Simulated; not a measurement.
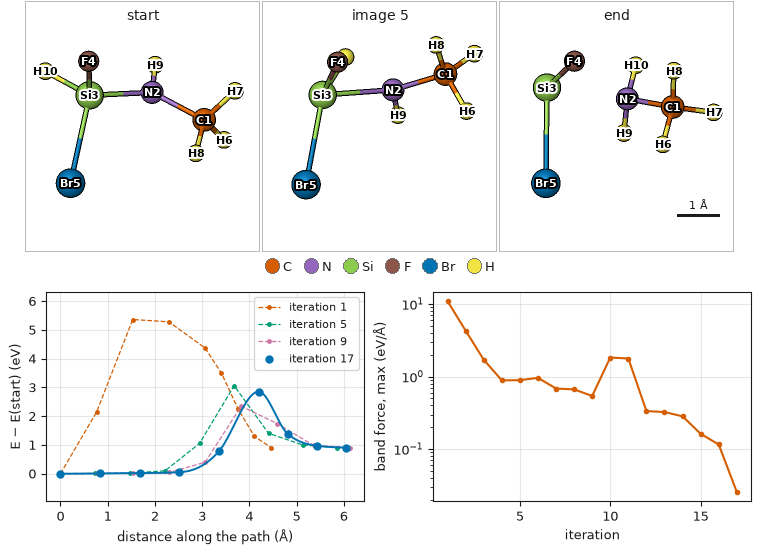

A nudged-elastic-band calculation for CH₅BrFNSi. Images are numbered from 0 (start) to 8 (end). The plot follows the band through its iterations. The picture is a ball-and-stick view, seen at a tilt.

Method: RKS PBE0-D4/def2-SVP. Settings: 7 movable images; climbing image; force threshold 0.05 eV/Å; iteration limit 60; starting path through a guess of the saddle point.

Q: How did the profile develop, and is the result final?

A: The result is final at these settings. The band converged in 17 iterations. The largest component of the band force went from 11 to 0.026 eV/Å. The climbing image converged on the top of the path. Its vibrational analysis gives one imaginary mode (1454i cm⁻¹), as a transition state must have. The first iteration put the highest image at 5.36 eV. Forward barrier 2.85 eV, backward barrier 1.94 eV, with image 5 at the top; the reaction energy is +0.91 eV.

The run took 2.4 min on 2 threads of AMD EPYC 9R45 96-Core Processor (Zen 5) (shared host), peak memory 0.34 GiB.
